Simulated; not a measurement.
## Run report: CH$_{5}$AlFNO, geometry relaxation (part 2 of 2)

Continued. System: CH$_{5}$AlFNO. Method: RKS B3LYP-D4/def2-SVP. It belongs to a series of runs on one base structure; here: end point B relaxed.

Geometry of the input (Å):
```
O  -1.4151  0.8492  -0.4397
C  -0.5228  0.7418  0.5735
F  -1.1515  1.0142  1.7808
N  0.0896  -0.6085  0.5792
Al 1.1277  -0.9675  -0.9730
H  -2.2171  0.3017  -0.2340
H  -0.9186  -0.8607  0.5403
H  0.6794  -0.6950  1.4091
H  0.7575  -2.1263  -1.9190
H  2.4099  -0.0475  -1.2059
```

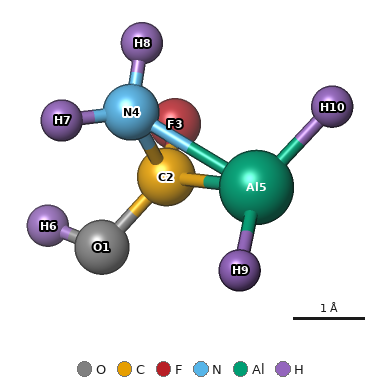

Figure 1. The geometry at step 10 of the log (ball-and-stick view, seen at a tilt; atoms are numbered from 1 in the order of the input).

**Trajectory as extended XYZ, continued**
```
10
Properties=species:S:1:pos:R:3:forces:R:3 step=3 energy=-13960.30526
O    -1.3414    0.7631   -0.5440   -0.4518  -0.1569  -0.2165
C    -0.3810    0.8592    0.4546   -0.1995  -0.5413   0.3089
F    -1.1014    0.9874    1.6647    0.1501   0.4995  -0.2758
N     0.0361   -0.6100    0.6132   -0.2718  -0.3863  -0.2019
Al    1.0315   -0.7685   -1.0239   -0.1779   0.4039   0.1189
H    -2.1647    0.3049   -0.1911    0.6276   0.3166  -0.1946
H    -0.8724   -1.1398    0.6692    0.7227  -0.2413   0.3866
H     0.5904   -0.7220    1.4695   -0.2423  -0.0627   0.1148
H     0.6290   -2.0425   -1.8741   -0.1525   0.2100  -0.0406
H     2.4129   -0.0304   -1.1269   -0.0046  -0.0417   0.0003
10
Properties=species:S:1:pos:R:3:forces:R:3 step=4 energy=-13960.61561
O    -1.2946    0.7034   -0.6141   -0.1478  -0.2069   0.1851
C    -0.3538    0.8003    0.4123   -0.2998  -0.6768   0.3841
F    -1.0830    1.0948    1.5949    0.4955   0.1577  -0.7848
N     0.0300   -0.6736    0.6668   -0.6179  -0.4001   0.3023
Al    0.9796   -0.6728   -1.0135   -0.1936   0.4489   0.1799
H    -2.1304    0.3134   -0.2411    0.2708   0.1100  -0.2520
H    -0.8211   -1.2894    0.7830    0.5743   0.2868   0.0410
H     0.5792   -0.7423    1.5296    0.0079   0.0682  -0.0048
H     0.5292   -1.9129   -1.8982   -0.1366   0.2668  -0.0569
H     2.4039   -0.0195   -1.1083    0.0473  -0.0545   0.0061
10
Properties=species:S:1:pos:R:3:forces:R:3 step=5 energy=-13960.93704
O    -1.2643    0.6079   -0.6725   -0.1370  -0.1380   0.4233
C    -0.3195    0.7070    0.3499   -0.6955  -0.5124   0.6845
F    -1.0101    1.2000    1.4993    0.8854  -0.1381  -1.1752
N     0.0148   -0.7483    0.7298   -0.6324  -0.2271   0.4481
Al    0.9215   -0.5475   -0.9821    0.1860   0.3554   0.0289
H    -2.1158    0.2934   -0.2825    0.0713  -0.0234  -0.2565
H    -0.8061   -1.3854    0.8806    0.4120   0.3794  -0.0664
H     0.5733   -0.7577    1.5896    0.0167   0.0799  -0.0893
H     0.4356   -1.7417   -1.9198   -0.1303   0.3087  -0.0546
H     2.4095   -0.0265   -1.0810    0.0238  -0.0844   0.0573
10
Properties=species:S:1:pos:R:3:forces:R:3 step=6 energy=-13961.20837
O    -1.2898    0.5142   -0.6983   -0.3607  -0.0246   0.5961
C    -0.3119    0.6100    0.2833   -1.1502   0.1389   1.0314
F    -0.8843    1.3052    1.4046    1.0556  -0.6380  -1.4652
N    -0.0056   -0.8059    0.7741   -0.3865   0.0869   0.3633
Al    0.9163   -0.4526   -0.9470    0.6933  -0.0111  -0.3716
H    -2.1457    0.2438   -0.2952    0.0404  -0.0238  -0.1460
H    -0.8094   -1.4396    0.9438    0.1816   0.2214  -0.0446
H     0.5615   -0.7567    1.6274   -0.0731   0.0372  -0.0942
H     0.3571   -1.5658   -1.9519    0.0057   0.3218  -0.0042
H     2.4507   -0.0511   -1.0295   -0.0060  -0.1086   0.1350
10
Properties=species:S:1:pos:R:3:forces:R:3 step=7 energy=-13961.46523
O    -1.3748    0.4223   -0.6845   -0.5112   0.0973   0.6545
C    -0.3421    0.5335    0.2217   -0.8518   0.6208   0.9251
F    -0.7437    1.4095    1.3098    0.8385  -1.2957  -1.6648
N    -0.0270   -0.8335    0.8010   -0.0364   0.3779   0.1210
Al    0.9619   -0.4123   -0.9589    0.6003  -0.0440  -0.1330
H    -2.2192    0.1879   -0.2434    0.0700   0.0219   0.0132
H    -0.8145   -1.4672    0.9940   -0.0165   0.0909  -0.0097
H     0.5408   -0.7282    1.6501   -0.1280  -0.0083  -0.1254
H     0.3282   -1.3973   -2.0489    0.1576   0.2595   0.0703
H     2.5293   -0.1133   -0.9295   -0.1225  -0.1204   0.1489
10
Properties=species:S:1:pos:R:3:forces:R:3 step=8 energy=-13961.71380
O    -1.5251    0.3451   -0.6390   -0.0386   0.1399   0.6947
C    -0.3719    0.4776    0.1125   -1.5952   0.8923   1.4324
F    -0.5951    1.4475    1.1892    0.5356  -1.3377  -1.7336
N    -0.0390   -0.8358    0.7797    0.1719   0.1542   0.0912
Al    1.0137   -0.3903   -0.9643    0.6533  -0.2730  -0.3723
H    -2.3194    0.1583   -0.0857    0.5053   0.1495  -0.0512
H    -0.8231   -1.4593    1.0090    0.0245   0.0988  -0.1077
H     0.5238   -0.6804    1.6253   -0.1592   0.0329  -0.1470
H     0.3799   -1.2584   -2.1437    0.1981   0.1644   0.0809
H     2.5952   -0.2030   -0.7717   -0.2958  -0.0213   0.1128
10
Properties=species:S:1:pos:R:3:forces:R:3 step=9 energy=-13961.82497
O    -1.6413    0.3121   -0.5651   -0.4192  -0.0109   0.7053
C    -0.4427    0.4354    0.0674    0.6165   0.9686   0.3509
F    -0.4888    1.4994    1.0725    0.0261  -1.6573  -1.3390
N    -0.0446   -0.8434    0.7589   -0.0662   0.1280   0.1141
Al    1.0586   -0.4583   -1.0055   -0.3881   0.5775   0.4097
H    -2.3781    0.1965    0.0849    0.4702   0.1243  -0.2707
H    -0.8170   -1.4734    1.0051   -0.0064  -0.0057  -0.0206
H     0.4995   -0.6394    1.6049   -0.0730  -0.0054  -0.1073
H     0.4931   -1.2074   -2.2942    0.1821  -0.0061   0.2044
H     2.6003   -0.2202   -0.6175   -0.3420  -0.1131  -0.0469
10
Properties=species:S:1:pos:R:3:forces:R:3 step=10 energy=-13961.95984
O    -1.7162    0.2587   -0.4564    0.4806   0.4013  -1.4728
C    -0.4509    0.4246    0.0148   -0.0526  -0.1432   0.2386
F    -0.3930    1.4584    0.9553   -0.0459  -0.4482  -0.3987
N    -0.0519   -0.8559    0.7067    0.5065   0.0627   0.4996
Al    1.0344   -0.3794   -1.0504   -0.2367  -0.2222   0.3482
H    -2.3524    0.3148    0.2439   -0.7899   0.0782   1.1301
H    -0.8161   -1.5079    0.9140   -0.0160   0.1454  -0.1565
H     0.4457   -0.6436    1.5782    0.0522  -0.1380  -0.1107
H     0.6348   -1.2981   -2.2793    0.0235   0.1214   0.0063
H     2.5045   -0.1701   -0.5155    0.0781   0.1427  -0.0842
10
Properties=species:S:1:pos:R:3:forces:R:3 step=11 energy=-13962.02516
O    -1.7407    0.2834   -0.4722    0.1530   0.1581   0.2731
C    -0.4488    0.3891    0.0006   -0.7536   0.0363  -0.1955
F    -0.3458    1.4199    0.9035   -0.0322   0.1512   0.1331
N    -0.0544   -0.8813    0.7216    0.1364  -0.1571   0.2564
Al    1.0228   -0.4179   -1.0093    0.1882  -0.1928  -0.2448
H    -2.3755    0.3776    0.2709    0.3075  -0.0309  -0.1727
H    -0.8336   -1.5161    0.9206    0.0441   0.0196  -0.1026
H     0.4509   -0.6787    1.5890   -0.0420  -0.0181  -0.0249
H     0.6687   -1.3016   -2.2782    0.0187   0.0220   0.0818
H     2.4953   -0.0731   -0.5353   -0.0201   0.0117  -0.0037
10
Properties=species:S:1:pos:R:3:forces:R:3 step=12 energy=-13962.03835
O    -1.7318    0.3055   -0.4741   -0.1406   0.0406   0.1071
C    -0.4570    0.3996    0.0038   -0.0778   0.0639  -0.1652
F    -0.3579    1.4256    0.9211   -0.0008   0.0286   0.0462
N    -0.0542   -0.8772    0.7200    0.0827  -0.0988   0.1482
Al    1.0238   -0.4220   -1.0138    0.0644  -0.0380  -0.0161
H    -2.3627    0.3640    0.2714    0.1107   0.0018  -0.0726
H    -0.8282   -1.5221    0.9031    0.0239  -0.0009  -0.0655
H     0.4430   -0.6791    1.5923   -0.0402  -0.0087  -0.0055
H     0.6668   -1.3243   -2.2637   -0.0057   0.0069   0.0336
H     2.4971   -0.0687   -0.5488   -0.0168   0.0045  -0.0101
10
Properties=species:S:1:pos:R:3:forces:R:3 step=13 energy=-13962.04840
O    -1.7608    0.3070   -0.4345   -0.0555   0.0764  -0.1095
C    -0.4655    0.3958   -0.0175   -0.2128   0.0391  -0.0667
F    -0.3244    1.4327    0.8864    0.0329  -0.0717   0.0360
N    -0.0462   -0.8777    0.7128    0.1504  -0.0025   0.0831
Al    1.0325   -0.4256   -1.0104    0.0588  -0.0315   0.0049
H    -2.3552    0.4045    0.3329    0.0596  -0.0028   0.0176
H    -0.7933   -1.5684    0.8105   -0.0454   0.0309  -0.0187
H     0.3654   -0.6695    1.6245    0.0312  -0.0553   0.0550
H     0.6883   -1.3628   -2.2365   -0.0087  -0.0179   0.0216
H     2.4982   -0.0346   -0.5570   -0.0105   0.0351  -0.0232
10
Properties=species:S:1:pos:R:3:forces:R:3 step=14 energy=-13962.05556
O    -1.7804    0.3309   -0.4168    0.0411   0.0389  -0.0329
C    -0.4746    0.3957   -0.0332   -0.0800  -0.0280   0.0401
F    -0.2945    1.4216    0.8794    0.0087  -0.0495  -0.0317
N    -0.0417   -0.8833    0.7049   -0.0199  -0.0368   0.1058
Al    1.0401   -0.4308   -1.0061    0.0139   0.0053   0.0345
H    -2.3451    0.4396    0.3711    0.0067  -0.0019   0.0039
H    -0.7803   -1.5954    0.7377    0.1250   0.1454   0.0274
H     0.3162   -0.6853    1.6464   -0.0749  -0.0816  -0.1287
H     0.7050   -1.4259   -2.1898    0.0083   0.0018   0.0156
H     2.4943    0.0343   -0.5824   -0.0289   0.0064  -0.0340
10
Properties=species:S:1:pos:R:3:forces:R:3 step=15 energy=-13962.05749
O    -1.7796    0.3404   -0.4171    0.0280   0.0099   0.0132
C    -0.4750    0.3950   -0.0309   -0.0172  -0.0264  -0.0125
F    -0.2889    1.4164    0.8840    0.0075  -0.0221  -0.0084
N    -0.0438   -0.8875    0.7043   -0.0204   0.0011   0.0592
Al    1.0408   -0.4313   -1.0020    0.0058   0.0081  -0.0013
H    -2.3431    0.4476    0.3720   -0.0111   0.0000  -0.0057
H    -0.7832   -1.5960    0.7299    0.0709   0.0641   0.0094
H     0.3049   -0.6983    1.6491   -0.0438  -0.0368  -0.0600
H     0.7137   -1.4431   -2.1734   -0.0033   0.0049   0.0089
H     2.4931    0.0581   -0.6045   -0.0164  -0.0027  -0.0029
10
Properties=species:S:1:pos:R:3:forces:R:3 step=16 energy=-13962.05803
O    -1.7804    0.3442   -0.4149    0.0064  -0.0003   0.0188
C    -0.4752    0.3930   -0.0328    0.0040  -0.0199  -0.0028
F    -0.2817    1.4127    0.8820    0.0056   0.0079   0.0015
N    -0.0417   -0.8880    0.7039   -0.0148   0.0112   0.0117
Al    1.0423   -0.4307   -1.0014   -0.0016   0.0052  -0.0021
H    -2.3419    0.4548    0.3754   -0.0056  -0.0025  -0.0093
H    -0.7752   -1.6002    0.7176    0.0093   0.0045  -0.0029
H     0.2905   -0.7035    1.6540   -0.0076  -0.0038  -0.0102
H     0.7118   -1.4530   -2.1623    0.0060   0.0023   0.0007
H     2.4905    0.0719   -0.6103   -0.0016  -0.0044  -0.0052
```

The B3LYP-D4/def2-SVP relaxation behind this (10 atoms in its input) needed 47 s (wall time) on 2 threads of Intel Xeon Platinum 8375C (Ice Lake), with a peak memory of 0.23 GiB. The command was `dft run input.yaml --threads 2 --pin off --max-ram 3072MiB --backend cpu --events-out ev --progress --plain --runs-dir out`. The host was shared, so the time is rough. The program was a development build.
